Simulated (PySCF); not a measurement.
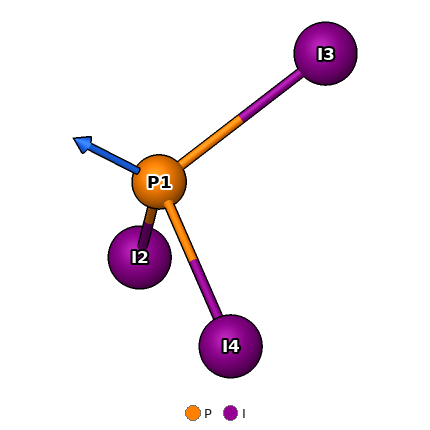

The arrows show one normal mode. Harmonic vibrations computed with RKS-based PBE, P def2-SVP, I def2-SVP with ECP28; scalar-relativistic core potentials; density fitting (PySCF 2.14.0) at a stationary point of the same level.

### At what wavenumber does it lie?

294 cm⁻¹, symmetry a1 in C3v, infrared intensity 2.6 km/mol; it is mode 4 of 6 counted from the lowest.

The PySCF run behind this (4 atoms in its input) took 21 s of wall time on 4 threads (processor not recorded).
